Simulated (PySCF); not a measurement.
# C$_{5}$H$_{11}$BO$_{2}$Si (SMILES CB([SiH3])/C(C)=C/OC=O): what the fields show

Input

```
{"job": {"kind": "nmr", "xc": "PBE0", "basis": "pcSseg-1"}, "charge": 0, "multiplicity": 1}
C     -1.344428     1.818522    -0.134270
B     -1.147727     0.304616     0.269047
Si    -2.648677    -0.725653     1.021127
C      0.244022    -0.368603     0.057532
C      0.412327    -1.840371     0.323602
C      1.301612     0.351373    -0.340804
O      2.556416    -0.196483    -0.522798
C      3.544141     0.599587    -0.914371
O      3.480630     1.773546    -1.127724
H     -2.374835     2.161352    -0.062419
H     -1.000698     2.031511    -1.145996
H     -0.753732     2.462073     0.519848
H     -3.859990     0.071901     1.272061
H     -2.359393    -1.382710     2.307459
H     -3.094061    -1.817560     0.136576
H      0.171751    -2.057062     1.362866
H      1.427325    -2.170392     0.119864
H     -0.277482    -2.411339    -0.295139
H      1.258172     1.413001    -0.544105
H      4.459480    -0.006628    -1.017504
```

Command:

```sh
OMP_NUM_THREADS=1 python probes_run.py task.json out
```

Geometry: GFN2-xTB.

Method: PySCF, PBE0/pcSseg-1, SCF density, gas phase, non-relativistic.

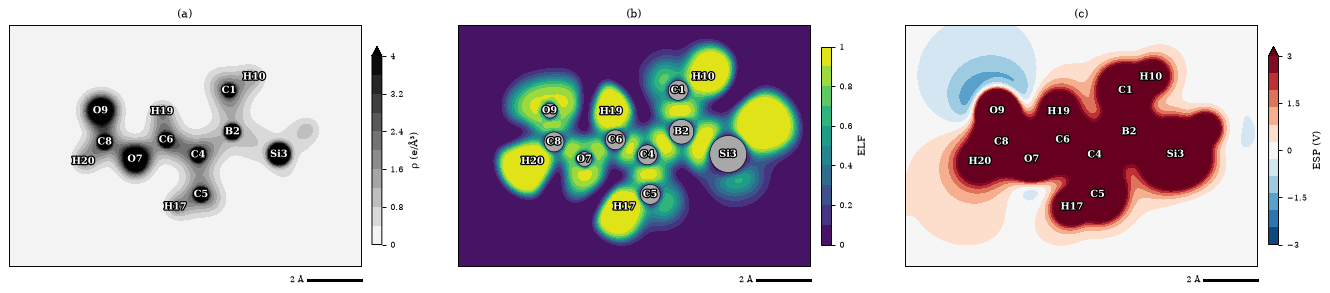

Figure 1. (a) electron density; (b) electron localisation function; (c) molecular electrostatic potential on the plane of atoms C4, C6 and H19. Grey discs cover the atomic cores in the ELF map.

**Read the bonding off the picture.**

Atoms in the plane: C, B, Si, O and H. C–O (1.19 Å): the density is about 3.4 e/Å³ at the midpoint; the ELF peaks at about 0.85 between the atoms; a short, multiple covalent bond. C–C (1.34 Å): ρ is about 2.3 e/Å³ halfway; the ELF peaks at about 0.95 between the atoms: a short, multiple covalent bond. C–B (1.56 Å): the density is about 1.4 e/Å³ at the midpoint; the ELF peaks at about 0.95 between the atoms; a shared electron pair. Si–B (1.97 Å): the density is about 0.84 e/Å³ at the midpoint; the ELF peaks at about 1 between the atoms, as expected for localised, covalent bonding. C–H (1.08 Å): ρ is about 2.2 e/Å³ halfway; the ELF climbs to about 1 towards the hydrogen, as it does in any bond to H (an ordinary covalent bond to hydrogen). The ELF also peaks beside O7 and O9, away from the bonds: lone-pair regions. In this plane, outside the dense part of the molecule, the potential is most negative (−1.7 V) near O9.

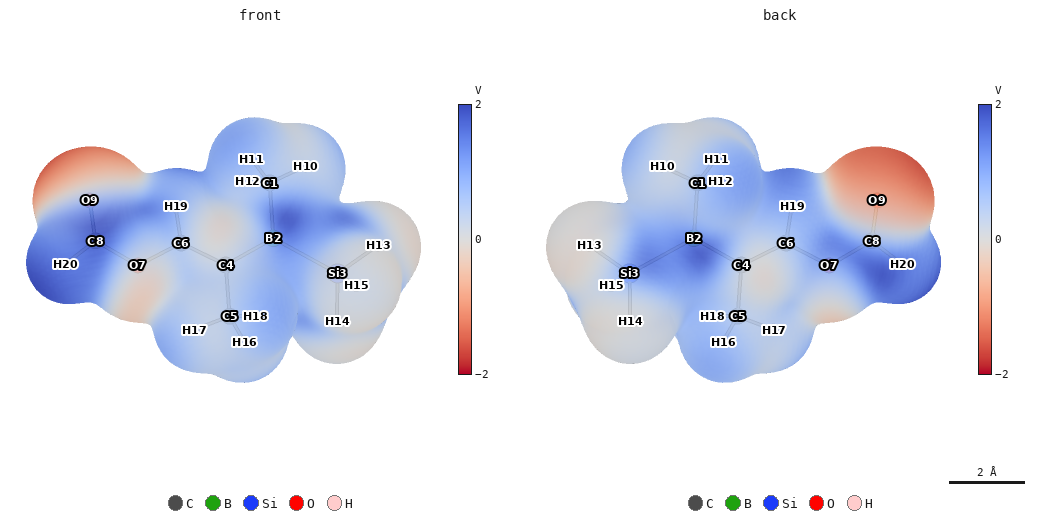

Figure 2. The molecular electrostatic potential painted on the density surface at 0.004 e/bohr³, seen from the front and from behind; the colour scale runs from red (negative) to blue (positive).

**Describe the electrostatic potential map.**

The most negative region (about −1.5 V, or −35 kcal/mol for a unit charge) lies over O9, the most positive (about +1.9 V, or +44 kcal/mol for a unit charge) over B2, C8 and H20. O9 is a likely acceptor of a hydrogen bond.

**What dipole moment does the calculation give?**

Its dipole moment is 1.52 D.

Timing: the PBE0/pcSseg-1 NMR shielding run behind this (20 atoms in its input) took 61 s of wall time on one thread of Arm Neoverse V1, with a peak memory of 1 GiB. The host was shared with other jobs, which can slow a run.
